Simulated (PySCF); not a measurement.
**GeN (doublet): density, localisation and related maps**

```xyz
2

Ge    0.0000    0.0000   -0.2793
N     0.0000    0.0000    1.4747
```

Theory: PySCF, PBE0/aug-cc-pVDZ(-PP), non-relativistic Hamiltonian with scalar-relativistic core potentials where named, at a bond length of 1.754 Å.

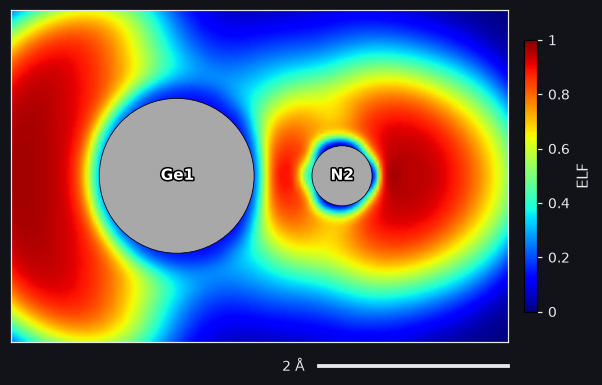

Figure 1. Electron localisation function on a plane that holds the molecular axis. Grey discs cover the atomic cores.

Interpret the plot.

Answer.
- Atoms in the plane: Ge and N.
- Ge–N (1.75 Å): the ELF peaks at about 0.90 in the valence shell of N, 0.6 Å from its nucleus, and is about 0.35 at the midpoint.
- The ELF also peaks beside N2, away from the bonds: non-bonding electrons, paired or unpaired.

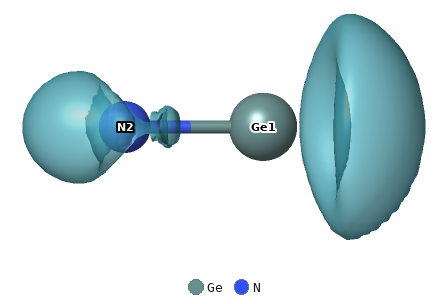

Figure 2. Isosurface of the electron localisation function at 0.85 (cyan), seen from one side. Core shells and regions of very low density are left out.

What do the ELF domains correspond to?

Answer. At this value the surface marks out one lobe on Ge, pointing away from the bonds (non-bonding electrons) and one lobe on N, pointing away from the bonds (non-bonding electrons).

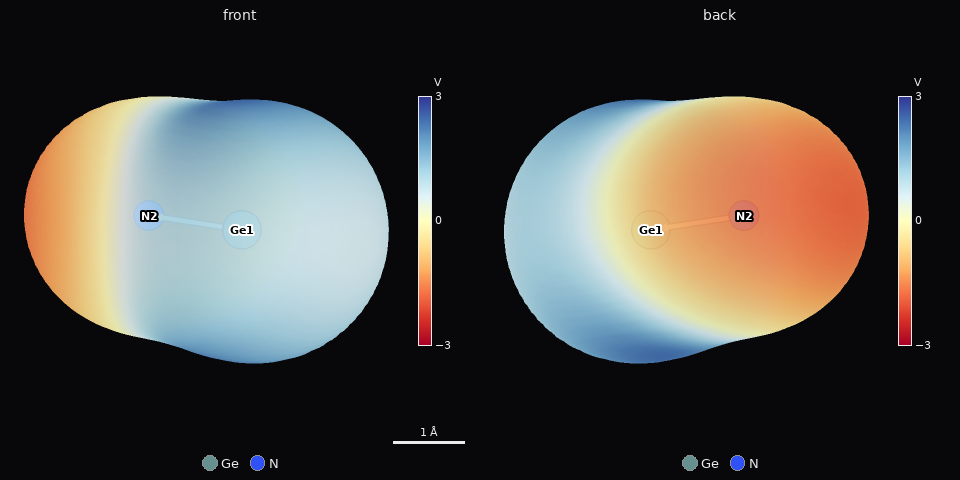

Figure 3. The molecular electrostatic potential painted on the density surface at 0.002 e/bohr³, seen from the front and from behind; the colour scale runs from red (negative) to blue (positive).

Describe the electrostatic potential map.

Answer. The most negative region (about −1.9 V) lies over N2, the most positive (about +2.4 V) over Ge1. N2 is a likely acceptor of a hydrogen bond.
